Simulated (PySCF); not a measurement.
Excited-state calculation, with input and output: C₂H₇FOSi₂

- system: C₂H₇FOSi₂, SMILES C=C[SiH2]O[SiH2]F
- method: TDDFT PBE0/def2-SVPD, vertical, gas phase, core orbitals frozen in the response (PySCF 2.14.0)

The geometry comes from this level: GFN2-xTB.

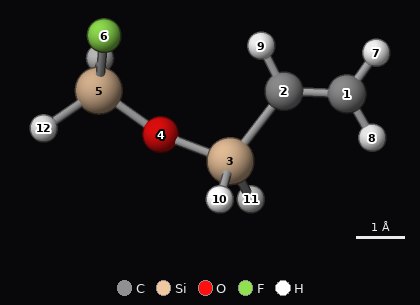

Figure 1. The structure as given in the input (ball-and-stick view, seen at a tilt; atoms are numbered from 1 in the order of the input). Bond lengths as drawn: C–C 1.32 Å, C–H 1.08 to 1.09 Å, C–Si 1.88 Å, F–Si 1.61 Å, H–Si 1.45 to 1.46 Å and O–Si 1.60 to 1.63 Å.

**Key numbers**

```csv
quantity,value
outcome,converged
total energy,−833.705993 hartree
HOMO,−8.10 eV
LUMO,−0.65 eV
dipole moment,1.25 D
mean polarisability,76.32 a.u.
lowest singlet excitation,6.45 eV
hardware,"1 CPU thread, shared host"
wall time,30 s
peak memory,0.78 GiB
```

**The input**
```
{"job": {"kind": "uv", "xc": "PBE0", "basis": "def2-SVPD", "nstates": 6, "ntriplets": 2}, "charge": 0, "multiplicity": 1}
C      2.729789     0.015296    -0.223879
C      1.425104     0.240509    -0.254595
Si     0.189473    -0.422247     1.000753
O     -1.305566    -0.349044     0.351693
Si    -2.564225     0.131306    -0.515383
F     -2.205486     1.560965    -1.155529
H      3.410149     0.419250    -0.958446
H      3.179778    -0.591664     0.545881
H      1.029733     0.858427    -1.054207
H      0.143925     0.399383     2.212641
H      0.373158    -1.845497     1.285433
H     -3.677634     0.356012     0.384491
H     -2.732586    -0.772209    -1.636581
```

The first line tells a small driver script what to run in PySCF; the rest is the geometry in Å.

Command:
```bash
OMP_NUM_THREADS=1 python <driver script> task.json out
```

**Output**
```
coarse grid: 11936 points
cycle   1  E = -833.4616632302  dE =  5.117e-01  |g| = 8.422e-01  |ddm| = 5.386e+00
cycle   2  E = -833.2707927032  dE =  1.909e-01  |g| = 1.315e+00  |ddm| = 2.345e+00
cycle   3  E = -833.5923934856  dE = -3.216e-01  |g| = 9.934e-02  |ddm| = 1.424e+00
cycle   4  E = -833.5942278324  dE = -1.834e-03  |g| = 4.966e-02  |ddm| = 2.084e-01
cycle   5  E = -833.5947419956  dE = -5.142e-04  |g| = 1.272e-02  |ddm| = 6.251e-02
cycle   6  E = -833.5947705979  dE = -2.860e-05  |g| = 2.585e-03  |ddm| = 1.742e-02
cycle   7  E = -833.5947722102  dE = -1.612e-06  |g| = 5.076e-04  |ddm| = 5.001e-03
final grid: 106688 points
cycle   8  E = -833.7059800628  dE = -1.191e-05  |g| = 7.608e-03  |ddm| = 7.428e-02
cycle   9  E = -833.7059662238  dE =  1.384e-05  |g| = 1.131e-02  |ddm| = 1.920e-02
cycle  10  E = -833.7059925972  dE = -2.637e-05  |g| = 1.000e-03  |ddm| = 1.182e-02
cycle  11  E = -833.7059928291  dE = -2.318e-07  |g| = 1.025e-04  |ddm| = 1.306e-03
cycle  12  E = -833.7059928314  dE = -2.333e-09  |g| = 4.675e-05  |ddm| = 3.064e-04
cycle  13  E = -833.7059928317  dE = -3.618e-10  |g| = 1.796e-05  |ddm| = 7.630e-05
```

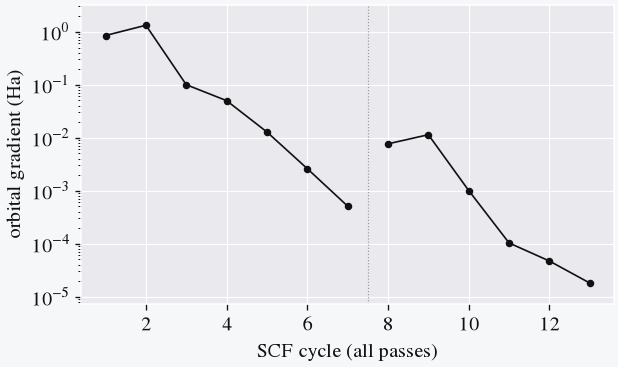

Figure 2. Convergence of the self-consistent field: orbital gradient against the SCF cycle. The dotted line marks the change from a coarse to the final integration grid. The first 7 cycles use a coarse grid, the final grid takes over at cycle 8, and the field converges after 13 cycles in all.

```
converged SCF energy = -833.7059928317

Static polarisability (au): isotropic 76.321, principal 62.938 71.284 94.741

Singlet excitations
state   eV       nm        f      main configurations
  1   6.4544    192.1   0.00444   H-1->L 0.83, H-2->L 0.13
  2   6.8601    180.7   0.15234   H->L 0.61, H->L+1 0.22, H-2->L 0.12
  3   7.0462    176.0   0.04514   H->L+1 0.71, H->L 0.15
  4   7.4416    166.6   0.18964   H-2->L 0.60, H->L 0.14, H-1->L 0.12
  5   7.4821    165.7   0.00469   H-1->L+1 0.89
  6   7.6118    162.9   0.00310   H->L+2 0.62, H->L+3 0.27

Triplet excitations (Tamm-Dancoff, eV): 4.2249 5.8687
```

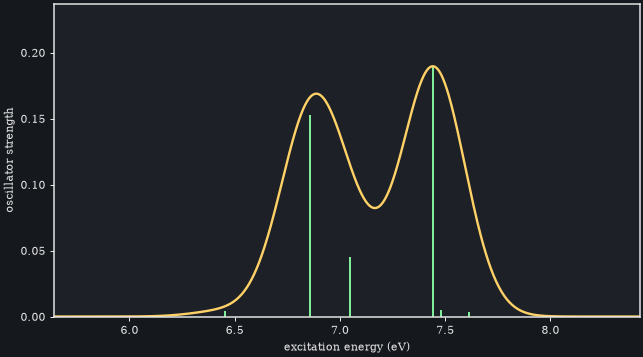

Figure 3. Computed excitations as sticks (degenerate states added up, dark ones marked on the axis), with a Gaussian envelope of 0.35 eV full width at half maximum, scaled to the tallest. Of the 6 states the lowest lies at 6.45 eV (f = 0.004); the strongest line is at 7.44 eV, or 167 nm (f = 0.190).

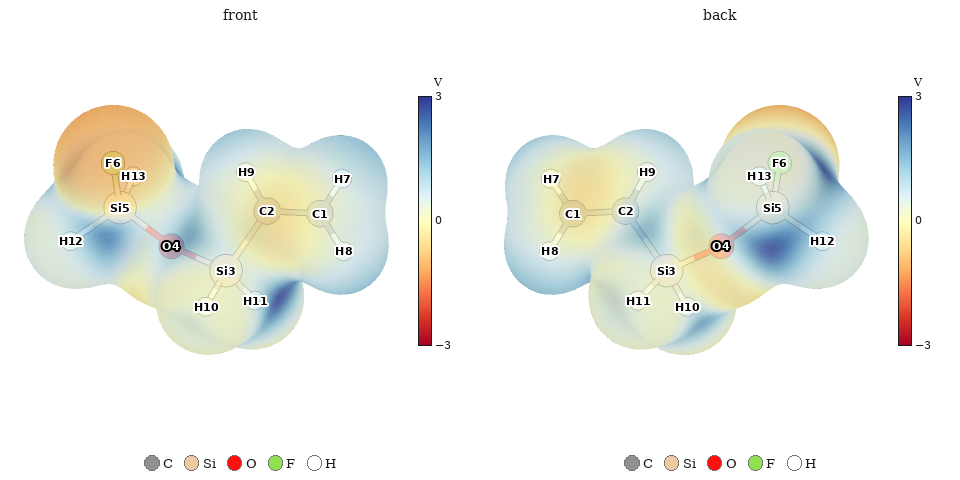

Figure 4. The molecular electrostatic potential painted on the density surface at 0.004 e/bohr³, seen at a tilt and from behind; the colour scale runs from red (negative) to blue (positive). A positive charge is drawn to the negative regions and a negative charge to the positive ones. Its dipole moment is 1.25 D.

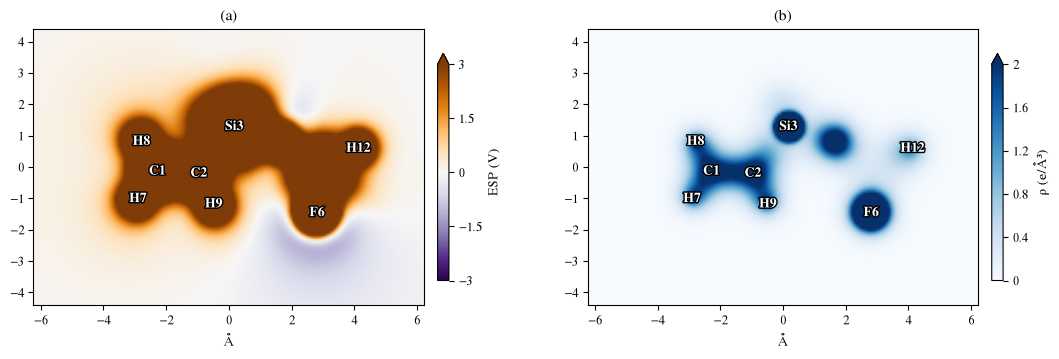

Figure 5. (a) electrostatic potential; (b) electron density on the plane of atoms C1, C2 and H9. The section cuts through C, Si, F and H sites. C–C (1.32 Å): ρ is about 2.3 e/Å³ halfway. C–Si (1.88 Å): ρ is about 0.96 e/Å³ halfway. C–H (1.08 Å): ρ at the midpoint is about 2 e/Å³.

Hardware: one thread of Arm Neoverse V1. The machine was shared with other jobs.
